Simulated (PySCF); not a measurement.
# GaCl (SMILES [Cl][Ga]): BHLYP/cc-pVTZ

What is the energy change on altering one bond length of GaCl at BHLYP/cc-pVTZ? Input form: a Python script.

The results are computed with PySCF 2.14.0.

4 further runs of the same task are left out: 4 set aside as unsound or not needed.

### Step 1. Starting point

The species is GaCl (2 atoms), meant as a singlet with charge 0. SMILES: `[Cl][Ga]`. Geometry: relaxed at PBE0-D4/def2-TZVP.

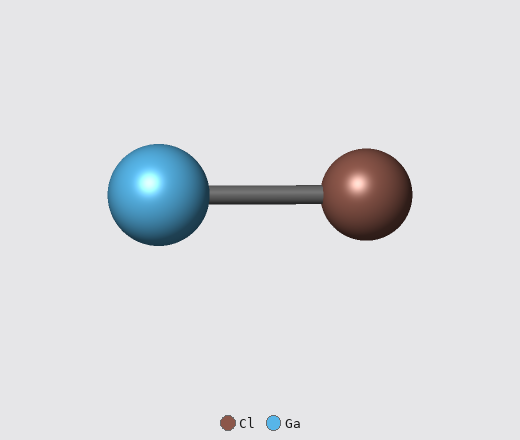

The structure, seen from a chosen angle (chlorine brown, gallium blue).

### Step 2. The energy at BHLYP/cc-pVTZ

Contents of input.xyz:

```xyz
2
ClGa
Cl     0.000000     0.000000    -0.023560
Ga     0.000000     0.000000     2.192160
```

Contents of calc.py:

```python
from pyscf import gto, dft

system = gto.M(
    atom='input.xyz',
    verbose=3,
    max_memory=1860,
    spin=0,
    basis='cc-pvtz',
)

mf = dft.RKS(system, xc='bhandhlyp')
mf.grids.level = 5
mf.conv_tol = 1e-10
mf.kernel()
if not mf.converged:
    mf = mf.newton().run(mf.mo_coeff, mf.mo_occ)

e_final = mf.e_tot
print('E(%s) = %.9f' % ('BHLYP', e_final))
```

Launch:

```sh
$ OMP_NUM_THREADS=1 python calc.py
```

Log:

```text
converged SCF energy = -2385.15618822806
E(BHLYP) = -2385.156188228
```

Wall time 7.2 s (1 thread of Arm Neoverse V1, shared host); peak memory 0.36 GiB.

### Step 3. The distorted shape

Contents of run.py:

```python
from pyscf import gto, dft

molecule = gto.M(
    atom='''
Cl   0.000000   0.000000  -1.796140
Ga   0.000000   0.000000   2.192160
''',
    basis='cc-pvtz',
    charge=0,
    max_memory=1860,
    verbose=4,
    spin=0,
)

calc0 = dft.RKS(molecule)
calc0.xc = 'bhandhlyp'
calc0.conv_tol = 1e-10
calc0.grids.level = 5
calc0.kernel()
if not calc0.converged:
    calc0 = calc0.newton().run(calc0.mo_coeff, calc0.mo_occ)

etot = calc0.e_tot
print('E = %.10f Eh' % etot)
```

Launch:

```sh
$ OMP_NUM_THREADS=1 python run.py
```

Log:

```text
PySCF version 2.14.0

[INPUT] num. atoms = 2
[INPUT] num. electrons = 48
[INPUT] charge = 0
[INPUT] spin (= nelec alpha-beta = 2S) = 0
[INPUT] symmetry False subgroup None
[INPUT] Mole.unit = angstrom
[INPUT] Symbol           X                Y                Z      unit          X                Y                Z       unit  Magmom
[INPUT]  1 Cl     0.000000000000   0.000000000000  -1.796140000000 AA    0.000000000000   0.000000000000  -3.394212681376 Bohr   0.0
[INPUT]  2 Ga     0.000000000000   0.000000000000   2.192160000000 AA    0.000000000000   0.000000000000   4.142582021227 Bohr   0.0

nuclear repulsion = 69.9236241393175
number of shells = 19
number of NR pGTOs = 170
number of NR cGTOs = 77
basis = cc-pvtz
ecp = {}

[... 59 lines left out ...]
converged SCF energy = -2385.04452607357
E = -2385.0445260736 Eh
```

Wall time 8.4 s (1 thread of Arm Neoverse V1, shared host); peak memory 0.36 GiB.

### Step 4. Summary of results

Level: BHLYP/cc-pVTZ.

| quantity | value |
| --- | --- |
| first shape: total energy | -2385.15619 Eh |
| first shape: dipole moment | 2.50 D |
| first shape: HOMO energy | -8.38 eV |
| first shape: LUMO energy | -0.98 eV |
| first shape: HOMO–LUMO gap | 7.40 eV |
| distorted shape: total energy | -2385.04453 Eh |
| distorted shape: dipole moment | 13.67 D |
| distorted shape: HOMO energy | -6.57 eV |
| distorted shape: LUMO energy | -3.21 eV |
| distorted shape: HOMO–LUMO gap | 3.36 eV |
| energy change with the Cl1–Ga2 bond stretched from 2.216 to 3.988 Å | 3.038 eV |

With the Cl1–Ga2 bond stretched from 2.216 to 3.988 Å the energy rises by 3.04 eV (70 kcal/mol). The first shape isn't relaxed at this level, so the change isn't measured from a minimum.
